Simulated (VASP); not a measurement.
# SrO with PBE + D3(BJ): from relaxation to properties

Aim: relax SrO, then compute properties on the relaxed cell. The steps: full relaxation (PBE + D3(BJ)), second relaxation, single point with fields (PBE + D3(BJ)), bands along the symmetry lines (PBE + D3(BJ)), total and projected DOS (PBE + D3(BJ)), dielectric tensor and Born charges (PBE + D3(BJ)) and electric field gradients (PBE + D3(BJ)). The start is a cell from a database of measured crystal structures.

Main program and level: VASP 6.6.1; PBE with D3(BJ); plane waves and PAW (Sr_sv, O).

The database entry behind the starting cell differs from later determinations by our own check (about 0.5 % short), so it need not match the best structure at ambient conditions.

**1. Starting point**

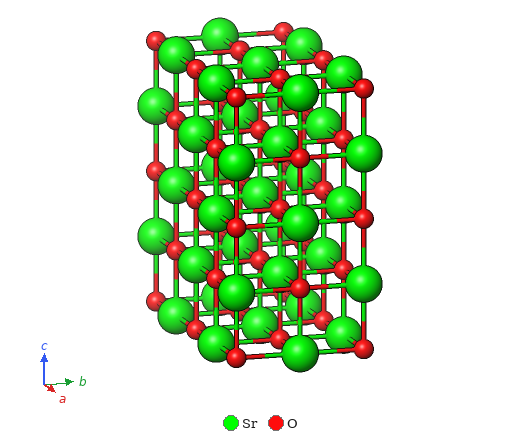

The starting structure, seen slightly off an axis (strontium green, oxygen red). 2×1×2 cells are drawn. This picture shows the conventional cell, with its axes. Some periodic images of atoms are drawn too.

Structure file:

```xyz
2
Lattice="0.0000 2.5663 2.5663 2.5663 0.0000 2.5663 2.5663 2.5663 0.0000" Properties=species:S:1:pos:R:3 pbc="T T T"
Sr    2.5663    2.5663    2.5663
O     0.0000    0.0000    0.0000
```

**2. Full relaxation (PBE + D3(BJ))**

The start need not lie at this functional's minimum. ISIF = 3 frees volume, shape and positions, and EDIFFG sets the threshold on forces and stress at which the search stops. PBE, the usual starting point, adds the gradient of the density. A dispersion term adds the long-range attraction that semilocal functionals lack. D3 with Becke-Johnson damping keeps a finite attraction at short range.

The input, INCAR:

```
SYSTEM = SrO
PREC = Accurate
ENCUT = 520
EDIFF = 1E-06
NELM = 100
ISMEAR = 0
SIGMA = 0.05
LREAL = .FALSE.
ALGO = Normal
GGA = PE
IVDW = 12
NBANDS = 14
LORBIT = 11
LWAVE = .FALSE.
LCHARG = .FALSE.
KPAR = 2
IBRION = 2
NSW = 60
ISIF = 3
EDIFFG = -0.01
```

The input, POSCAR:

```
SrO
1.0
    0.0000000000      2.5663000000      2.5663000000
    2.5663000000      0.0000000000      2.5663000000
    2.5663000000      2.5663000000      0.0000000000
Sr O
1 1
Direct
    0.5000000000      0.5000000000      0.5000000000
    0.0000000000      0.0000000000      0.0000000000
```

The input, KPOINTS:

```
Automatic mesh
0
Gamma
8 8 8
0 0 0
```

PAW data sets: Sr_sv and O (PBE family, release 64).

Started as:

```
> mpirun -np 2 vasp_std
```

The program printed:

```text
[banner, memory and clock lines left out]
running    2 mpi-ranks, on    1 nodes
 distrk:  each k-point on    1 cores,    2 groups
 distr:  one band on    1 cores,    1 groups

 POSCAR found type information on POSCAR SrO
 POSCAR found :  2 types and       2 ions
 LDA part: xc-table for (Slater+PW92), standard interpolation
 POSCAR, INCAR and KPOINTS ok, starting setup
 FFT: planning ... GRIDC
 FFT: planning ... GRID_SOFT
 FFT: planning ... GRID
 WAVECAR not read
 entering main loop
       N       E                     dE             d eps       ncg     rms          rms(c)
DAV:   1     0.613163216780E+02    0.61316E+02   -0.78488E+03   812   0.107E+03
DAV:   2    -0.109658186702E+02   -0.72282E+02   -0.66319E+02  1188   0.219E+02
DAV:   3    -0.141664834461E+02   -0.32007E+01   -0.31843E+01  1074   0.396E+01
DAV:   4    -0.142404997690E+02   -0.74016E-01   -0.73998E-01  1060   0.388E+00
DAV:   5    -0.142412628665E+02   -0.76310E-03   -0.76310E-03   998   0.352E-01    0.166E+01
DAV:   6    -0.121742848012E+02    0.20670E+01   -0.72321E+00   842   0.209E+01    0.198E+01
DAV:   7    -0.120453091538E+02    0.12898E+00   -0.35561E-01   968   0.526E+00    0.114E+01
DAV:   8    -0.120345354588E+02    0.10774E-01   -0.12001E-01   956   0.360E+00    0.646E-01
DAV:   9    -0.120363740415E+02   -0.18386E-02   -0.63480E-03  1182   0.535E-01    0.238E-01
DAV:  10    -0.120368245849E+02   -0.45054E-03   -0.44911E-04   860   0.215E-01    0.113E-01
DAV:  11    -0.120369818585E+02   -0.15727E-03   -0.16437E-04   872   0.990E-02    0.379E-02
DAV:  12    -0.120369976367E+02   -0.15778E-04   -0.29963E-05   878   0.426E-02    0.410E-02
DAV:  13    -0.120369983502E+02   -0.71353E-06   -0.24912E-06   890   0.138E-02
   1 F= -.12531299E+02 E0= -.12531299E+02  d E =-.125313E+02
 curvature:   0.00 expect dE= 0.000E+00 dE for cont linesearch  0.000E+00
 trial: gam= 0.00000 g(F)=  0.916E-65 g(S)=  0.718E-02 ort = 0.000E+00 (trialstep = 0.100E+01)
 search vector abs. value=  0.718E-02
 bond charge predicted
       N       E                     dE             d eps       ncg     rms          rms(c)
DAV:   1    -0.121069878305E+02   -0.69990E-01   -0.11447E+00  1012   0.903E+00    0.217E+00
DAV:   2    -0.120613200440E+02    0.45668E-01   -0.16283E-01   968   0.333E+00    0.648E-01
DAV:   3    -0.120514931768E+02    0.98269E-02   -0.16578E-02  1270   0.135E+00    0.698E-01
DAV:   4    -0.120498357609E+02    0.16574E-02   -0.84708E-03  1290   0.620E-01    0.517E-01
DAV:   5    -0.120503493371E+02   -0.51358E-03   -0.65657E-04  1290   0.175E-01    0.194E-01
DAV:   6    -0.120505192991E+02   -0.16996E-03   -0.54775E-04  1322   0.133E-01    0.219E-02
DAV:   7    -0.120505185661E+02    0.73293E-06   -0.52849E-06   840   0.221E-02
   2 F= -.12533323E+02 E0= -.12533323E+02  d E =-.202342E-02
 trial-energy change:   -0.002023  1 .order   -0.002129   -0.007181    0.002923
 step:   0.6975(harm=  0.7107)  dis= 0.00000  next Energy=   -12.533768 (dE=-0.247E-02)
 bond charge predicted
       N       E                     dE             d eps       ncg     rms          rms(c)
DAV:   1    -0.120527396755E+02   -0.22204E-02   -0.10573E-01  1044   0.275E+00    0.694E-01
DAV:   2    -0.120484901920E+02    0.42495E-02   -0.14604E-02   968   0.997E-01    0.196E-01
DAV:   3    -0.120475981479E+02    0.89204E-03   -0.15425E-03  1242   0.406E-01    0.178E-01
DAV:   4    -0.120474555357E+02    0.14261E-03   -0.88825E-04  1292   0.199E-01    0.135E-01
DAV:   5    -0.120475153470E+02   -0.59811E-04   -0.45241E-05  1278   0.532E-02    0.390E-02
DAV:   6    -0.120475345758E+02   -0.19229E-04   -0.44820E-05  1354   0.412E-02    0.872E-03
DAV:   7    -0.120475355549E+02   -0.97914E-06   -0.63595E-07   616   0.871E-03
   3 F= -.12533778E+02 E0= -.12533778E+02  d E =-.247859E-02
 curvature:  -0.35 expect dE=-0.490E-08 dE for cont linesearch -0.490E-08
 trial: gam= 0.00000 g(F)=  0.107E-63 g(S)=  0.138E-07 ort =-0.996E-05 (trialstep = 0.939E+00)
 search vector abs. value=  0.139E-07
 reached required accuracy - stopping structural energy minimisation
```

Wall time 18 s (2 MPI ranks of AMD EPYC 7R43, shared host); peak memory 0.29 GiB.

The logs omit lines about the potential files and the build; timing stands in the text.

From OUTCAR (step 2):

```text
ion  position               nearest neighbor table
   1  0.500  0.500  0.500-   2 2.57   2 2.57   2 2.57   2 2.57   2 2.57   2 2.57
   2  0.000  0.000  0.000-   1 2.57   1 2.57   1 2.57   1 2.57   1 2.57   1 2.57

  LATTYP: Found a face centered cubic cell.
 ALAT       =     5.1326000000

 Subroutine GETGRP returns: Found 48 space group operations
 (whereof 48 operations were pure point group operations)

The static configuration has the point symmetry O_h .

 Found     29 irreducible k-points:

   k-points           NKPTS =     29   k-points in BZ     NKDIM =     29   number of bands    NBANDS=     14

   dimension x,y,z NGX =    28 NGY =   28 NGZ =   28
   dimension x,y,z NGXF=    56 NGYF=   56 NGZF=   56

   ENCUT  =  520.0 eV  38.22 Ry    6.18 a.u.   6.75  6.75  6.75*2*pi/ulx,y,z

   NELECT =      16.0000    total number of electrons

 k-points in reciprocal lattice and weights: Automatic mesh
   0.00000000  0.00000000  0.00000000       0.002
   0.12500000  0.00000000  0.00000000       0.016
   0.25000000  0.00000000  0.00000000       0.016
   0.37500000  0.00000000  0.00000000       0.016
   0.50000000  0.00000000  0.00000000       0.008
   0.12500000  0.12500000  0.00000000       0.012
   0.25000000  0.12500000  0.00000000       0.047
   0.37500000  0.12500000  0.00000000       0.047
   0.50000000  0.12500000  0.00000000       0.047
[...]
-0.37500000  0.50000000  0.12500000       0.023
  -0.25000000  0.50000000  0.25000000       0.012

 Edisp (eV)   -0.48280

 average (electrostatic) potential at core
       1 -36.5791       2 -70.7850

 E-fermi :   1.8165

 k-point     1 :       0.0000    0.0000    0.0000
  band No.  band energies     occupation
    ...
      4     -12.4591      2.00000
      5     -12.4591      2.00000
      6       1.6147      2.00000
      7       1.6147      2.00000
      8       1.6147      2.00000
      9       5.5239      0.00000
     10       7.8023      0.00000
     11       7.8023      0.00000
     12       7.8023      0.00000
     13       9.9468      0.00000
    ...

 k-point     2 :       0.1250    0.0000    0.0000
  band No.  band energies     occupation
    ...
      4     -12.4710      2.00000
      5     -12.1372      2.00000
      6       1.1652      2.00000
      7       1.4214      2.00000
      8       1.4214      2.00000
      9       6.2175      0.00000
     10       7.6542      0.00000
     11       8.1043      0.00000
     12       8.1043      0.00000
     13      10.3469      0.00000
    ...

 k-point     3 :       0.2500    0.0000    0.0000
  band No.  band energies     occupation
    ...
      4     -12.4994      2.00000
      5     -11.6858      2.00000
      6       0.3478      2.00000
      7       1.0036      2.00000
      8       1.0036      2.00000
      9       7.5616      0.00000
     10       7.7711      0.00000
     11       8.9232      0.00000
     12       8.9232      0.00000
     13      11.3486      0.00000
    ...

 Edisp (eV)   -0.48624

  Total      -0.00044    -0.00044    -0.00044     0.00000     0.00000    -0.00000
  in kB      -0.02039    -0.02039    -0.02039     0.00000     0.00000    -0.00000
  external pressure =       -0.02 kB  Pullay stress =        0.00 kB

  energy-cutoff  :      520.00
  volume of cell :       34.34
      direct lattice vectors                 reciprocal lattice vectors
     0.000000000  2.579900929  2.579900929    -0.193805892  0.193805892  0.193805892
     2.579900929  0.000000000  2.579900929     0.193805892 -0.193805892  0.193805892
     2.579900929  2.579900929 -0.000000000     0.193805892  0.193805892 -0.193805892

 POSITION                                       TOTAL-FORCE (eV/Angst)
 -----------------------------------------------------------------------------------
      2.57990      2.57990      2.57990        -0.000000     -0.000000     -0.000000
      0.00000      0.00000      0.00000         0.000000      0.000000      0.000000
 -----------------------------------------------------------------------------------
    total drift:                                0.000000      0.000000      0.000000

  FREE ENERGIE OF THE ION-ELECTRON SYSTEM (eV)
  ---------------------------------------------------
  free  energy   TOTEN  =       -12.5337777575 eV

  energy  without entropy=      -12.5337777575  energy(sigma->0) =      -12.53377776

 reached required accuracy - stopping structural energy minimisation

 total charge
# of ion       s       p       d       tot
------------------------------------------
    1        2.016   5.812   0.254   8.082
    2        1.552   3.419   0.000   4.972
--------------------------------------------------
tot          3.569   9.232   0.254  13.054

[... 3 further parts left out ...]
```

CONTCAR:

```
SrO
   1.00000000000000
     0.0000000000000000    2.5799009294981938    2.5799009294981938
     2.5799009294981938    0.0000000000000000    2.5799009294981938
     2.5799009294981938    2.5799009294981938   -0.0000000000000000
  Sr              O
     1     1
Direct
     0.5000000000000000    0.5000000000000000    0.5000000000000000
     0.0000000000000000    0.0000000000000000    0.0000000000000000
```

The gap is read on the k-mesh alone, so it is an upper bound where the band edges lie off the mesh. The run keeps the 48 symmetry operations of its start, so it cannot find a distortion of lower symmetry.

The steps of the relaxation:

```csv
step,energy less that of the first step (eV),largest force (eV/Å),pressure (GPa),volume (Å³)
1,0.0000,0.0000,1.49,33.80
2,-0.0020,0.0000,-0.59,34.58
3,-0.0025,0.0000,0.00,34.34
```

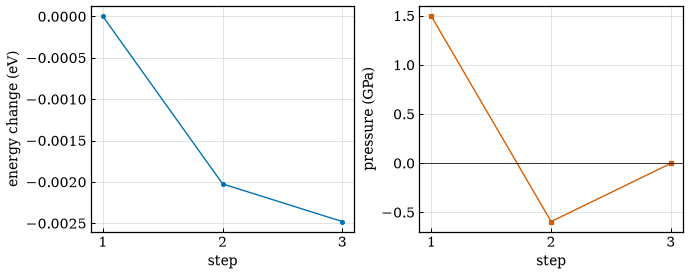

Energy and pressure along the relaxation.

| conventional cell, symmetrised | before | after | change |
| --- | --- | --- | --- |
| a (Å) | 5.133 | 5.160 | +0.5 % |
| b (Å) | 5.133 | 5.160 | +0.5 % |
| c (Å) | 5.133 | 5.160 | +0.5 % |
| volume (Å³/atom) | 16.90 | 17.17 | +1.6 % |

Final coordinates:

```xyz
2
Lattice="0.0000 2.5799 2.5799 2.5799 0.0000 2.5799 2.5799 2.5799 0.0000" Properties=species:S:1:pos:R:3 pbc="T T T"
Sr    2.5799    2.5799    2.5799
O     0.0000    0.0000    0.0000
```

This step gave:

```yaml
electrons: 16
bands: 14
irreducible_k_points: 29
symmetry_operations: 48
free_energy_toten: -12.53 eV
fermi_energy: 1.817 eV
pressure: -0.002039 GPa
metallic: no
valence_top_at_k: 0, 0, 0
conduction_bottom_at_k: 0.5, 0.5, 0
least_direct_gap_at_k: 0.5, 0.5, 0
scf_cycles_over_all_ionic_steps: 27
gap_on_the_k_mesh: 3.271 eV
least_direct_gap_on_the_k_mesh: 3.365 eV
```

It ends with forces that vanish by symmetry and a pressure of 0.00 GPa. The volume lies +1.6 % from that of the database's start.

**3. Second relaxation**

A relaxation keeps the plane waves of the cell it began with, so it is repeated from the new cell, on a basis made for it.

INCAR is that of step 2.

The input, POSCAR:

```
SrO
1.0
    0.0000000000      2.5799009295      2.5799009295
    2.5799009295      0.0000000000      2.5799009295
    2.5799009295      2.5799009295      0.0000000000
Sr O
1 1
Direct
    0.5000000000      0.5000000000      0.5000000000
    0.0000000000      0.0000000000      0.0000000000
```

KPOINTS is that of step 2.

Started as:

```
> mpirun -np 2 vasp_std
```

The program printed:

```text
[... set-up lines as in an earlier step ...]
 entering main loop
       N       E                     dE             d eps       ncg     rms          rms(c)
DAV:   1     0.616065143484E+02    0.61607E+02   -0.77858E+03   820   0.107E+03
DAV:   2    -0.110340886250E+02   -0.72641E+02   -0.66592E+02  1162   0.218E+02
DAV:   3    -0.141825957115E+02   -0.31485E+01   -0.31339E+01  1096   0.398E+01
DAV:   4    -0.142486087752E+02   -0.66013E-01   -0.65981E-01  1042   0.412E+00
DAV:   5    -0.142490926740E+02   -0.48390E-03   -0.48390E-03  1058   0.335E-01    0.161E+01
DAV:   6    -0.121905588486E+02    0.20585E+01   -0.73030E+00   836   0.208E+01    0.193E+01
DAV:   7    -0.120562964411E+02    0.13426E+00   -0.36921E-01   962   0.532E+00    0.111E+01
DAV:   8    -0.120454469367E+02    0.10850E-01   -0.12190E-01   950   0.363E+00    0.603E-01
DAV:   9    -0.120472715299E+02   -0.18246E-02   -0.64628E-03  1188   0.534E-01    0.240E-01
DAV:  10    -0.120477215243E+02   -0.44999E-03   -0.45020E-04   854   0.219E-01    0.118E-01
DAV:  11    -0.120478840901E+02   -0.16257E-03   -0.17082E-04   860   0.101E-01    0.387E-02
DAV:  12    -0.120479009222E+02   -0.16832E-04   -0.30936E-05   890   0.432E-02    0.421E-02
DAV:  13    -0.120479014422E+02   -0.51999E-06   -0.24637E-06   890   0.141E-02
   1 F= -.12534144E+02 E0= -.12534144E+02  d E =-.125341E+02
 curvature:   0.00 expect dE= 0.000E+00 dE for cont linesearch  0.000E+00
 trial: gam= 0.00000 g(F)=  0.143E-60 g(S)=  0.425E-06 ort = 0.000E+00 (trialstep = 0.100E+01)
 search vector abs. value=  0.425E-06
 reached required accuracy - stopping structural energy minimisation
```

It took 8.4 s on 2 MPI ranks; peak memory 0.28 GiB; 16 s of CPU time.

Parts of OUTCAR (step 3):

```text
  LATTYP: Found a face centered cubic cell.
 ALAT       =     5.1598018590

The static configuration has the point symmetry O_h .

 Found     29 irreducible k-points:

   ENCUT  =  520.0 eV  38.22 Ry    6.18 a.u.   6.78  6.78  6.78*2*pi/ulx,y,z

   NELECT =      16.0000    total number of electrons

 E-fermi :   1.8165

 k-point     1 :       0.0000    0.0000    0.0000
  band No.  band energies     occupation
    ...
      4     -12.4593      2.00000
      5     -12.4593      2.00000
      6       1.6146      2.00000
      7       1.6146      2.00000
      8       1.6146      2.00000
      9       5.5239      0.00000
     10       7.8022      0.00000
     11       7.8022      0.00000
     12       7.8022      0.00000
     13       9.9466      0.00000
    ...

 k-point     2 :       0.1250    0.0000    0.0000
  band No.  band energies     occupation
    ...
      4     -12.4712      2.00000
      5     -12.1374      2.00000
      6       1.1651      2.00000
      7       1.4213      2.00000
      8       1.4213      2.00000
      9       6.2175      0.00000
     10       7.6540      0.00000
     11       8.1042      0.00000
     12       8.1042      0.00000
     13      10.3468      0.00000
    ...

 Edisp (eV)   -0.48624

  Total       0.00242     0.00242     0.00242     0.00000     0.00000    -0.00000
  in kB       0.11310     0.11310     0.11310     0.00000     0.00000    -0.00000
  external pressure =        0.11 kB  Pullay stress =        0.00 kB

  energy-cutoff  :      520.00
  volume of cell :       34.34
      direct lattice vectors                 reciprocal lattice vectors
     0.000000000  2.579900929  2.579900929    -0.193805892  0.193805892  0.193805892
     2.579900929  0.000000000  2.579900929     0.193805892 -0.193805892  0.193805892
     2.579900929  2.579900929  0.000000000     0.193805892  0.193805892 -0.193805892

 POSITION                                       TOTAL-FORCE (eV/Angst)
 -----------------------------------------------------------------------------------
      2.57990      2.57990      2.57990        -0.000000      0.000000      0.000000
      0.00000      0.00000      0.00000         0.000000     -0.000000     -0.000000
 -----------------------------------------------------------------------------------
    total drift:                                0.000000      0.000000      0.000000

  FREE ENERGIE OF THE ION-ELECTRON SYSTEM (eV)
  ---------------------------------------------------
  free  energy   TOTEN  =       -12.5341436448 eV

  energy  without entropy=      -12.5341436448  energy(sigma->0) =      -12.53414364

 total charge
# of ion       s       p       d       tot
------------------------------------------
    1        2.016   5.812   0.254   8.082
    2        1.552   3.419   0.000   4.971
--------------------------------------------------
tot          3.568   9.232   0.254  13.053

[... 5 parts as in an earlier step ...]

[... 6 further parts left out ...]
```

CONTCAR:

```
SrO
   1.00000000000000
     0.0000000000000000    2.5799009294999999    2.5799009294999999
     2.5799009294999999    0.0000000000000000    2.5799009294999999
     2.5799009294999999    2.5799009294999999    0.0000000000000000
  Sr              O
     1     1
Direct
     0.5000000000000000    0.5000000000000000    0.5000000000000000
     0.0000000000000000    0.0000000000000000    0.0000000000000000
```

Little changed from the start: no atom moved by 0.005 Å and no cell edge by 0.1 %.

This step gave:

```
pressure                        : 0.01131 GPa
SCF cycles over all ionic steps : 13
gap on the k-mesh               : 3.270 eV
```

It ends with forces that vanish by symmetry and a pressure of 0.01 GPa. The volume moved by under 0.01 %: the run met its threshold at the first step.

[end of part 1 of 4]

[Lines on the potential files, build, host, timing and source positions are cut from VASP's logs without a mark.]

[Logs are printed without paths, hosts, clocks, repeated set-up lines and the standing remarks that a program may print on its own settings, such as how far it seeks lower states.]

[Hosts, paths, dates, database ids (printed as entryN), source tags and the programs' standing remarks are cut or masked in the printed files.]

[A measured line is paired with the nearest computed mode of its activity, which favours agreement.]

[In band tables of VASP the shares of atoms and orbitals are scaled to a sum of 1 inside the atoms' spheres.]
